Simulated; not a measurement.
## CFNSi: geometry relaxation

CFNSi, computed with B3LYP/def2-SVP, RKS.

Figures and captions count atoms from 1; the log counts them from 0 in places.

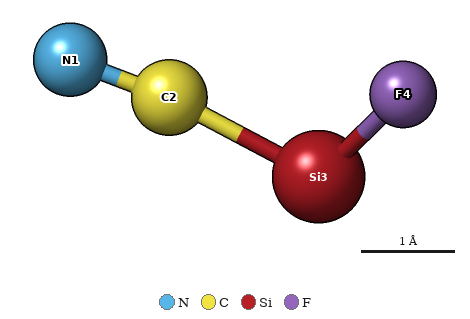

**Figure 1.** The starting structure (ball-and-stick view, seen at a tilt; atoms are numbered from 1 in the order of the input). Bond lengths as drawn: C–N 1.15 Å, C–Si 1.84 Å and F–Si 1.58 Å.

## Summary

| quantity | value |
| --- | --- |
| outcome | converged |
| total energy | −481.963658 hartree |
| basis functions | 60 |
| largest force | 0.003 eV/Å |
| SCF solution under orbital rotations | stable |
| dipole moment | 2.69 D |
| hardware | 1 thread of Arm Neoverse V2, 24 GiB of memory available, shared host |
| wall time | 11 s |
| peak memory | 0.12 GiB |

## The input
```yaml
basis:
  gaussian:
    orbitals: def2-SVP
crystal:
  periodic: [false, false, false]
  atoms:
    - symbol: "N"
      position_ang: [1.426100, -1.103800, 1.364300]
    - symbol: C
      position_ang: [0.743000, -0.566400, 0.607500]
    - symbol: Si
      position_ang: [-0.192800, 0.214100, -0.773500]
    - symbol: F
      position_ang: [-0.270900, 1.764900, -0.482300]
relax: {}
hamiltonian:
  xc: {name: B3LYP}
total_charge: 0
```

Launched with:
```bash
dft run molecule.yaml --threads 1 --pin off --max-ram 3480MiB --events-out events.jsonl --progress --plain --runs-dir runs
```

## Output
```
The last accepted step is kept in runs//last_step.txt (removed where the run ends without a failure and the disk answers)
Functional definition: B3LYP
  name "B3LYP"
  parameter a0 = 0.2
  parameter ax = 0.72
  parameter ac = 0.81
  exchange = (1 - a0 - ax)*slater_x + ax*b88_x + a0*exact_x
  correlation = (1 - ac)*vwn_rpa_c + ac*lyp_c
635 factors; integrals over basis functions are off by at most 4.0e-4 eV
mean field evaluation 1: about -13109.7901 eV, gradient 4.7e1 eV
mean field evaluation 2: about -13095.7115 eV, gradient 9.0e1 eV
mean field evaluation 4: about -13114.5808 eV, gradient 6.4e0 eV
mean field evaluation 8: about -13114.6802 eV, gradient 2.0e-1 eV
mean field evaluation 16: about -13114.6803 eV, gradient 1.2e-5 eV
mean field -13114.68032642 eV, -481.9556125463 hartree, gradient 1.2e-5 eV, S^2 0.000000; 0 other end points of the search recorded, 0 dependent functions left out
the calculation of the forces begins
reference -13114.68051206 eV, -481.9556193685 hartree; 18, 18 occupied and 42, 42 virtual orbitals, 635 factors
relax step   1: F+E_penalty+E_count = -13114.68032642 eV  Δ(F+E_penalty+E_count) = +0.000e0 eV  max|allowed force component| = 2.267e0 eV/Å  Δτ_max = 0.0000 Å  (26 SCF iters, accepted)
these checks for a lower state are left out or cut short: starts, cluster_reference, orbital_swaps, neighbouring_geometries, increment
635 factors; integrals over basis functions are off by at most 3.9e-4 eV
mean field -13114.86663585 eV, -481.9624592915 hartree, gradient 8.9e-6 eV, S^2 0.000000; 0 other end points of the search recorded, 0 dependent functions left out
the calculation of the forces begins
reference -13114.86682229 eV, -481.9624661430 hartree; 18, 18 occupied and 42, 42 virtual orbitals, 635 factors
relax step   2: F+E_penalty+E_count = -13114.86663585 eV  Δ(F+E_penalty+E_count) = -1.863e-1 eV  max|allowed force component| = 8.994e-1 eV/Å  Δτ_max = 0.0820 Å  (31 SCF iters, accepted)
these checks for a lower state are left out or cut short: starts, cluster_reference, orbital_swaps, neighbouring_geometries, increment
635 factors; integrals over basis functions are off by at most 3.8e-4 eV
mean field -13114.89534935 eV, -481.9635144933 hartree, gradient 1.7e-5 eV, S^2 0.000000; 0 other end points of the search recorded, 0 dependent functions left out
the calculation of the forces begins
reference -13114.89553538 eV, -481.9635213297 hartree; 18, 18 occupied and 42, 42 virtual orbitals, 635 factors
relax step   3: F+E_penalty+E_count = -13114.89534935 eV  Δ(F+E_penalty+E_count) = -2.871e-2 eV  max|allowed force component| = 1.580e-1 eV/Å  Δτ_max = 0.0451 Å  (31 SCF iters, accepted)
these checks for a lower state are left out or cut short: starts, cluster_reference, orbital_swaps, neighbouring_geometries, increment
635 factors; integrals over basis functions are off by at most 3.9e-4 eV
mean field evaluation 32: about -13114.8750 eV, gradient 1.1e-2 eV
mean field -13114.89764911 eV, -481.9635990080 hartree, gradient 1.5e-5 eV, S^2 0.000000; 0 other end points of the search recorded, 0 dependent functions left out
the calculation of the forces begins
reference -13114.89783541 eV, -481.9636058543 hartree; 18, 18 occupied and 42, 42 virtual orbitals, 635 factors
relax step   4: F+E_penalty+E_count = -13114.89764911 eV  Δ(F+E_penalty+E_count) = -2.300e-3 eV  max|allowed force component| = 8.154e-2 eV/Å  Δτ_max = 0.0308 Å  (31 SCF iters, accepted)
these checks for a lower state are left out or cut short: starts, cluster_reference, orbital_swaps, neighbouring_geometries, increment
635 factors; integrals over basis functions are off by at most 3.9e-4 eV
mean field -13114.89829636 eV, -481.9636227940 hartree, gradient 1.5e-5 eV, S^2 0.000000; 0 other end points of the search recorded, 0 dependent functions left out
the calculation of the forces begins
reference -13114.89848267 eV, -481.9636296406 hartree; 18, 18 occupied and 42, 42 virtual orbitals, 635 factors
relax step   5: F+E_penalty+E_count = -13114.89829636 eV  Δ(F+E_penalty+E_count) = -6.472e-4 eV  max|allowed force component| = 4.580e-2 eV/Å  Δτ_max = 0.0065 Å  (32 SCF iters, accepted)
these checks for a lower state are left out or cut short: starts, cluster_reference, orbital_swaps, neighbouring_geometries, increment
635 factors; integrals over basis functions are off by at most 3.9e-4 eV
mean field -13114.89904700 eV, -481.9636503792 hartree, gradient 1.7e-5 eV, S^2 0.000000; 0 other end points of the search recorded, 0 dependent functions left out
the calculation of the forces begins
reference -13114.89923329 eV, -481.9636572253 hartree; 18, 18 occupied and 42, 42 virtual orbitals, 635 factors
relax step   6: F+E_penalty+E_count = -13114.89904700 eV  Δ(F+E_penalty+E_count) = -7.506e-4 eV  max|allowed force component| = 2.065e-2 eV/Å  Δτ_max = 0.0223 Å  (31 SCF iters, accepted)
these checks for a lower state are left out or cut short: starts, cluster_reference, orbital_swaps, neighbouring_geometries, increment
635 factors; integrals over basis functions are off by at most 3.9e-4 eV
mean field -13114.89907446 eV, -481.9636513886 hartree, gradient 1.4e-5 eV, S^2 0.000000; 0 other end points of the search recorded, 0 dependent functions left out
the calculation of the forces begins
reference -13114.89926080 eV, -481.9636582363 hartree; 18, 18 occupied and 42, 42 virtual orbitals, 635 factors
relax step   7: F+E_penalty+E_count = -13114.89907446 eV  Δ(F+E_penalty+E_count) = -2.747e-5 eV  max|allowed force component| = 2.077e-3 eV/Å  Δτ_max = 0.0034 Å  (24 SCF iters, accepted)
635 factors; integrals over basis functions are off by at most 3.9e-4 eV
mean field evaluation 64: about -13114.8714 eV, gradient 1.5e0 eV
```

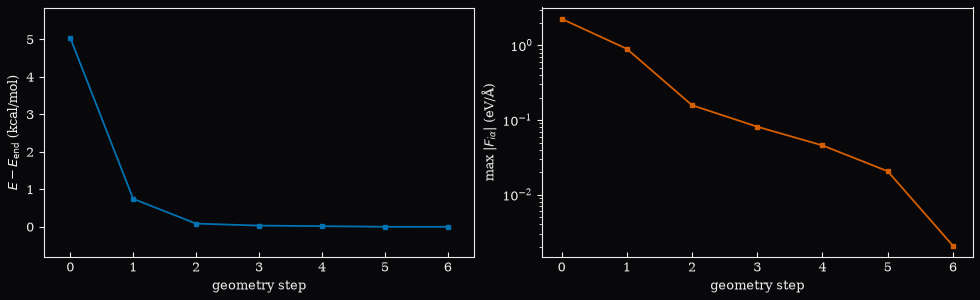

**Figure 2.** Progress of the relaxation, step by step (the first geometry is step 0 here and step 1 in the log).

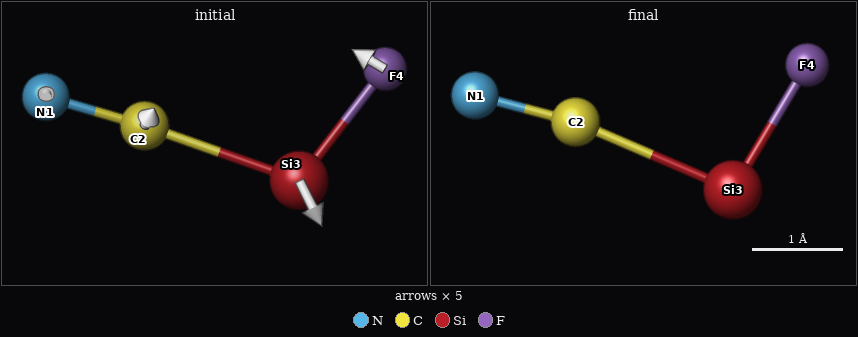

**Figure 3.** Before (left) and after (right) the relaxation, at one scale (ball-and-stick view, seen on its broad side). The white arrows give the displacements, magnified 5 times. After 6 geometry steps the energy has fallen by 5.04 kcal/mol. The largest force component goes from 2.3 to 0.0021 eV/Å. The atom that moves furthest after the best rigid fit is Si3 (0.12 Å). Largest moves by element: Si 0.12 Å, F 0.09 Å, C 0.07 Å, N 0.04 Å. Among the contacts that change: C2–Si3 1.842 → 1.919 Å, Si3–F4 1.580 → 1.632 Å, N1–C2 1.152 → 1.165 Å. Among the angles that change: C2–Si3–F4 107.6° → 97.3°. (Atoms are counted from 1 in the order of the input.)

```
mean field -13114.89907446 eV, -481.9636513886 hartree, gradient 1.4e-5 eV, S^2 0.000000; 1 other end points of the search recorded, 0 dependent functions left out
the calculation of the forces begins
reference -13114.89926080 eV, -481.9636582363 hartree; 18, 18 occupied and 42, 42 virtual orbitals, 635 factors
Total energy: -13114.89926080 eV, -481.9636582363 hartree
Atom 0 at     1.402623    -1.093129     1.395274 Å, force     0.000793    -0.000465     0.001244 eV/Å
Atom 1 at     0.788813    -0.517649     0.589843 Å, force    -0.001356     0.000931    -0.002077 eV/Å
Atom 2 at    -0.259871     0.176010    -0.860482 Å, force     0.000382    -0.000941     0.000416 eV/Å
Atom 3 at    -0.226165     1.743567    -0.408636 Å, force     0.000181     0.000475     0.000417 eV/Å
Dipole moment:    -0.308917     0.075168    -0.460080 e Å
```

## Trajectory as extended XYZ (Å, eV, eV/Å), 7 frames, from step=1 to step=7
```
4
Properties=species:S:1:pos:R:3:forces:R:3 step=1 energy=-13114.68033
N     1.4261   -1.1038    1.3643    0.8549  -0.9200   0.9617
C     0.7430   -0.5664    0.6075   -0.0474   0.9830   0.3747
Si   -0.1928    0.2141   -0.7735   -1.0576  -1.7559  -2.2674
F    -0.2709    1.7649   -0.4823    0.2501   1.6929   0.9309
4
Properties=species:S:1:pos:R:3:forces:R:3 step=2 energy=-13114.86664
N     1.4235   -1.0777    1.3744   -0.1378  -0.0029  -0.0984
C     0.7407   -0.5359    0.6000    0.5074  -0.0667   0.6381
Si   -0.2319    0.1857   -0.8394   -0.4510  -0.7009  -0.8994
F    -0.2270    1.7368   -0.4190    0.0814   0.7704   0.3596
4
Properties=species:S:1:pos:R:3:forces:R:3 step=3 energy=-13114.89535
N     1.4176   -1.0699    1.3823    0.0677  -0.0862   0.1449
C     0.7533   -0.5231    0.5994   -0.0325  -0.0001  -0.1580
Si   -0.2565    0.1727   -0.8749    0.0151  -0.0074   0.0639
F    -0.2090    1.7290   -0.3908   -0.0503   0.0937  -0.0508
4
Properties=species:S:1:pos:R:3:forces:R:3 step=4 energy=-13114.89765
N     1.4187   -1.0877    1.3879   -0.0105  -0.0317   0.0346
C     0.7650   -0.5284    0.6032    0.0141   0.0724  -0.0555
Si   -0.2534    0.1779   -0.8650   -0.0131   0.0409   0.0195
F    -0.2250    1.7470   -0.4101    0.0096  -0.0815   0.0014
4
Properties=species:S:1:pos:R:3:forces:R:3 step=5 energy=-13114.89830
N     1.4152   -1.0881    1.3890   -0.0396   0.0051  -0.0090
C     0.7692   -0.5244    0.6001    0.0458   0.0108  -0.0069
Si   -0.2551    0.1771   -0.8650   -0.0066   0.0165   0.0181
F    -0.2239    1.7442   -0.4081    0.0004  -0.0324  -0.0023
4
Properties=species:S:1:pos:R:3:forces:R:3 step=6 energy=-13114.89905
N     1.4033   -1.0956    1.3939    0.0043  -0.0005   0.0102
C     0.7883   -0.5158    0.5926   -0.0096   0.0000  -0.0206
Si   -0.2592    0.1759   -0.8603    0.0066   0.0046   0.0132
F    -0.2271    1.7442   -0.4102   -0.0013  -0.0041  -0.0027
4
Properties=species:S:1:pos:R:3:forces:R:3 step=7 energy=-13114.89907
N     1.4026   -1.0931    1.3953    0.0008  -0.0005   0.0012
C     0.7888   -0.5176    0.5898   -0.0014   0.0009  -0.0021
Si   -0.2599    0.1760   -0.8605    0.0004  -0.0009   0.0004
F    -0.2262    1.7436   -0.4086    0.0002   0.0005   0.0004
```

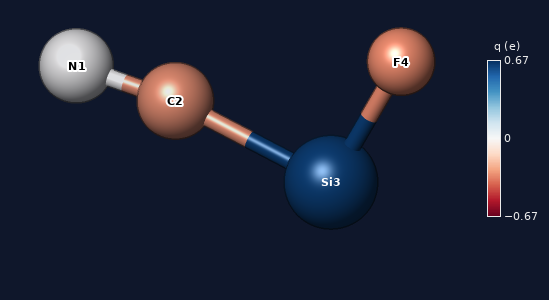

**Figure 4.** Mulliken charges, as the colour of each atom (ball-and-stick view, seen at an oblique angle; atoms are numbered from 1 in the order of the input). By element: N −0.01, C −0.31, Si +0.63 and F −0.32 e.
